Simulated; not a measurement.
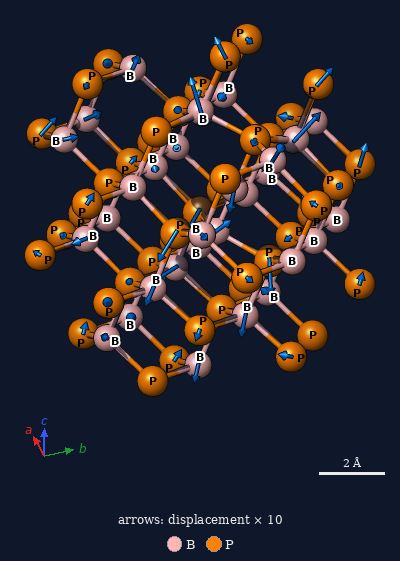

This is a relaxation of a defect cell of composition B₃₃P₃₂ (cell charge +2). The starting structure is drawn faded, the final one solid; blue arrows show the displacements, magnified 10 times.

The picture is a ball-and-stick view of the atoms within 5.8 Å of the atom that moves most (axes of the cell of the calculation), seen from a free direction.

These are results of DFT, PBEsol, PAW, plane waves, not measurements. Set-up: plane-wave cutoff 420 eV; k-point mesh 1 × 1 × 1; mesh shifted by (0.25, 0.25, 0.25); collinear spin; atoms relaxed in a fixed cell; force threshold 0.03 eV/Å; at most 80 steps.

### What happened in the run?

The largest move is that of a P atom, 0.14 Å along [−2 −2 −1]. By element the largest moves are P 0.14 Å, B 0.13 Å. The cell stays as it was. Near-neighbour distances that change, for instance: B–B 1.633 → 1.477 Å, B–P 1.834 → 1.938 Å, B–P 1.998 → 1.915 Å, B–P 2.035 → 1.953 Å. Bond angles that change, for instance: B–P–B 88.2° → 94.2°, B–P–B 118.7° → 113.2°, P–B–P 118.8° → 113.6°. The energy falls by 2.089 eV per cell of the calculation in 5 geometry steps. Largest force component: 3.3 eV/Å at the start, 0.021 eV/Å at the end. Cost: 10 s on 1 × NVIDIA GB300 Max-Q with 8 threads of Arm Neoverse-V2, peak memory 1.8 GiB.

Limits of the set-up: the cell is charged, on a uniform background, and energies carry no finite-size correction.
